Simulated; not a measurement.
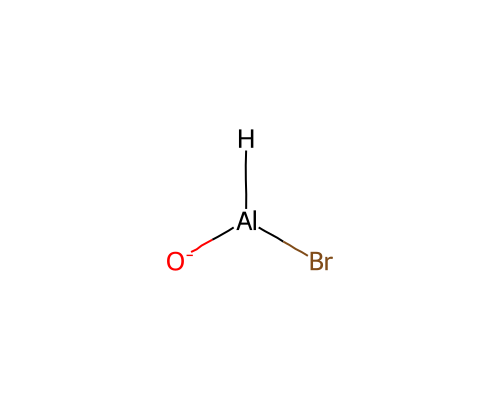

(Drawn from a calculation with the program.)

A structural formula. The species has charge −1 and is a spin singlet.

Q: Write the SMILES.

A: [O-][AlH][Br]

Q: Give the formula, hydrogens included.

A: AlBrHO, charge -1.

Q: An optimisation with PBE0-D4/def2-TZVPD gave a structure of which point group?

A: Cs.

Time and hardware: the PBE0-D4/def2-TZVPD relaxation behind this (4 atoms in its input) took 16 s on 2 threads of Intel Xeon Platinum 8488C. The host was shared with other jobs. The program was a development build.
